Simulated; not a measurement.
**CH₄OSSi: density, localisation and related maps**

The calculation's input:

```
crystal:
  periodic: [false, false, false]
  atoms:
    - {symbol: H, position_ang: [-1.300820, -0.825461, -1.820754]}
    - {symbol: O, position_ang: [0.027755, -0.647121, -1.614676]}
    - {symbol: C, position_ang: [-0.424006, -0.241271, -0.504534]}
    - {symbol: Si, position_ang: [0.734316, 0.400968, 0.866436]}
    - {symbol: S, position_ang: [-2.108853, -0.354140, -0.476230]}
    - {symbol: H, position_ang: [1.733633, -0.660446, 1.131399]}
    - {symbol: H, position_ang: [1.391845, 1.619619, 0.337832]}
    - {symbol: H, position_ang: [-0.053869, 0.707951, 2.080526]}
basis:
  gaussian: {orbitals: def2-TZVPP}
hamiltonian: {xc: pbe0, dispersion: d4}
output: {orbitals: {seedname: orbitals}}
```

Command:

```sh
dft run in.yaml --threads 4 --pin off --events-out ev --progress --plain --max-ram 9574MiB
```

A transition-state structure; geometry: PBE0-D4/def2-TZVP.

Level of theory: RKS PBE0-D4/def2-TZVPP.

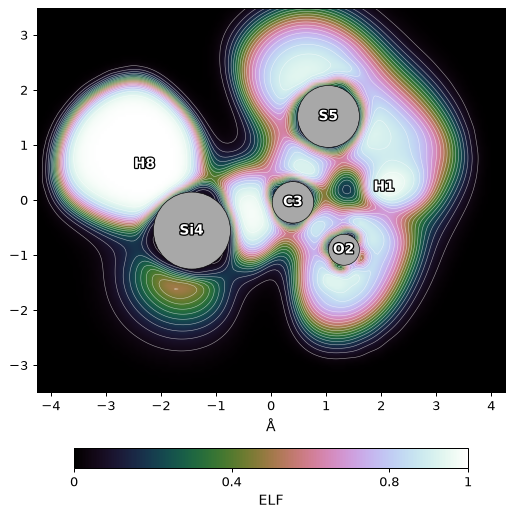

Figure 1. ELF on the plane of atoms O2, C3 and S5. Grey discs cover the atomic cores.

Question: Interpret the plot.

Answer: Atoms in the plane: H, O, C, Si and S.
C–O (1.27 Å): the ELF peaks at about 0.85 between the atoms: a short, strongly polar bond.
C–S (1.69 Å): the ELF peaks at about 0.90 between the atoms: localised, covalent bonding.
C–Si (1.91 Å): the ELF peaks at about 1 between the atoms: a covalent bond.
Si–H (1.48 Å): the ELF climbs to about 1 towards the hydrogen, as it does in any bond to H.
S–H (1.64 Å): the ELF climbs to about 0.95 towards the hydrogen.
The ELF also peaks beside O2 and S5, away from the bonds: lone-pair regions.

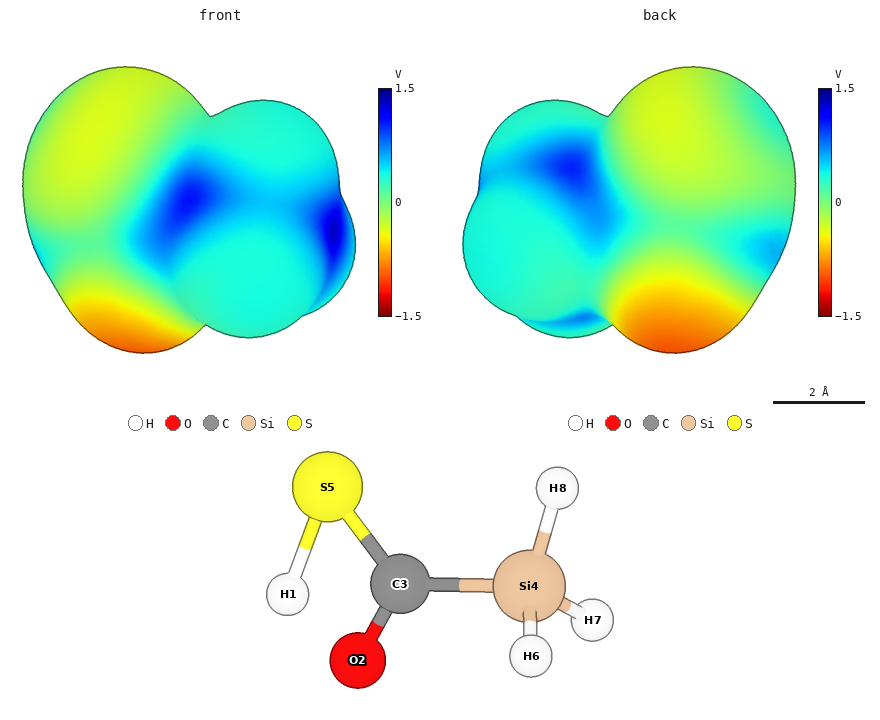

Figure 2. The electrostatic potential painted on the density surface at 0.001 e/bohr³, seen from the front and from behind; the colour scale runs from red (negative) to blue (positive). The bare structure is drawn below in the same view.

Question: Which sites attract a positive test charge, and which a negative one?

Answer: A positive charge is drawn to the negative regions and a negative charge to the positive ones. The most negative region (about −0.9 V, or −21 kcal/mol for a unit charge) lies over O2, the most positive (about +1.2 V, or +28 kcal/mol for a unit charge) over Si4.

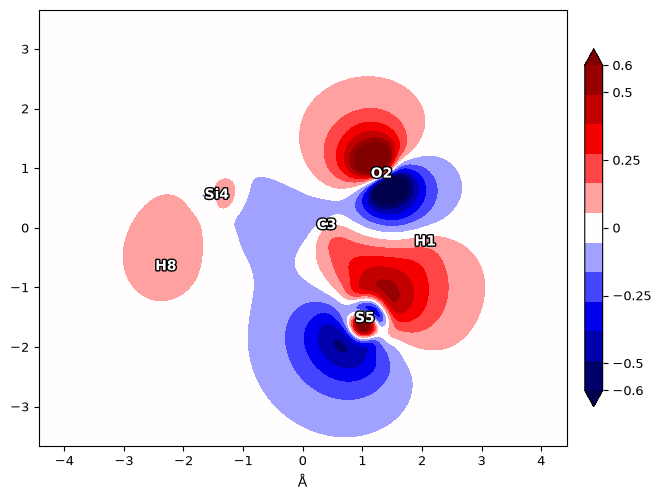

Figure 3. The HOMO on the plane of atoms O2, C3 and Si4 (values in Å⁻³ᐟ²; the overall sign is arbitrary).

Question: Describe this orbital and give its energy.

Answer: Its weight (Hirshfeld) is mainly on S5 (about 50 %), O2 (about 35 %) and C3 (about 5 %); largely a combination of lone pairs on S5 and O2. Its energy is −7.75 eV.

A run of the PBE0-D4/def2-TZVPP calculation behind this (8 atoms in its input) took 3.1 s of wall time on 4 threads of Arm Neoverse N1. The host was shared, and the program was a development build.
